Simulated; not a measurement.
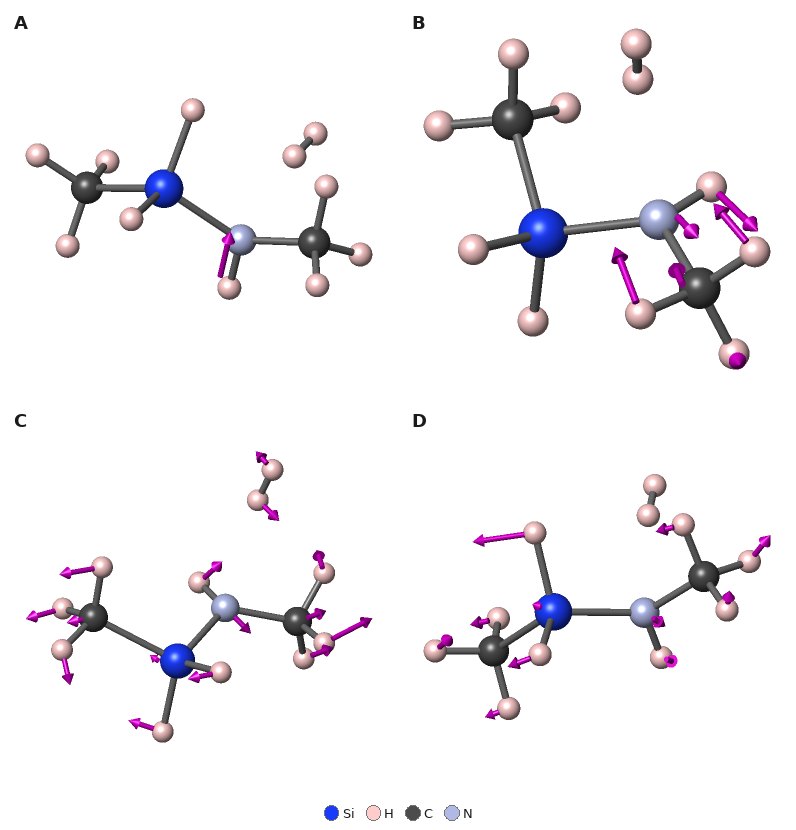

4 normal modes of one molecule or complex, as arrows. Harmonic vibrations computed with RKS PBE0-D4/def2-TZVP at a stationary point of the same level.

### Match the panels to the wavenumbers 299 cm⁻¹, 807 cm⁻¹, 1154 cm⁻¹, 3613 cm⁻¹.

A: 3613 cm⁻¹, N–H stretching
B: 1154 cm⁻¹
C: 299 cm⁻¹
D: 807 cm⁻¹

Timing: the PBE0-D4/def2-TZVP vibrational analysis behind this (15 atoms in its input) needed 4.1 min of wall time on 8 threads of Intel Xeon at 2.5 GHz. The host was shared, and the program was a development build.
